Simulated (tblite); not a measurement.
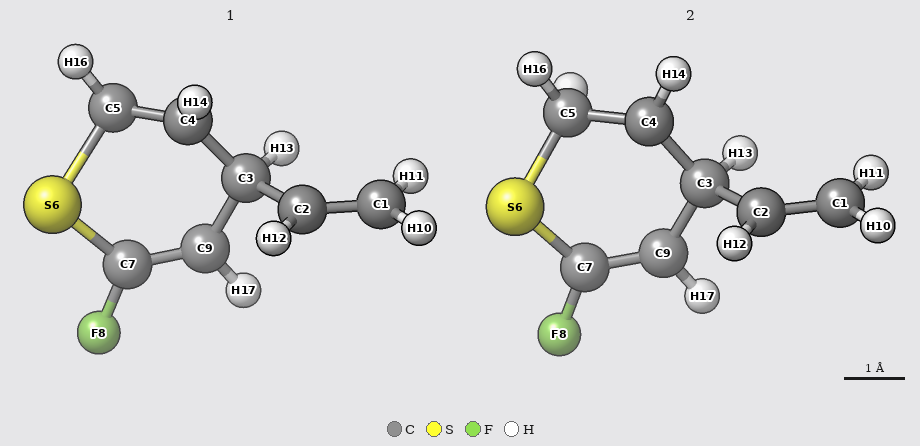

Two geometries of C7H8FS (multiplicity 2), drawn at one scale. One is the start of a relaxation, the other its converged end. Style: ball-and-stick. Shown at a tilt.

All numbers below come from GFN2-xTB geometry optimisation, gas phase in tblite. 

> Which one is relaxed?

Structure 1 is the relaxed one. An H atom moves most after the best rigid fit: 0.72 Å. Largest moves by element: H 0.72 Å, F 0.19 Å, C 0.15 Å, S 0.08 Å. Among the contacts that change: C–S 1.804 → 1.923 Å, C–C 1.484 → 1.434 Å, C–S 1.715 → 1.754 Å, C–C 1.507 → 1.485 Å. Bond angles that change, for instance: S–C–H 111.2° → 102.7°, C–S–C 99.6° → 93.3°, C–C–H 109.0° → 115.1°. The energy falls by 0.296 eV in 90 geometry steps.

Run time: the GFN2-xTB geometry optimisation behind this (17 atoms in its input) took 0.54 s of wall time on one thread of Arm Neoverse V2, with a peak memory of 0.18 GiB. The host was shared, so the time is rough.
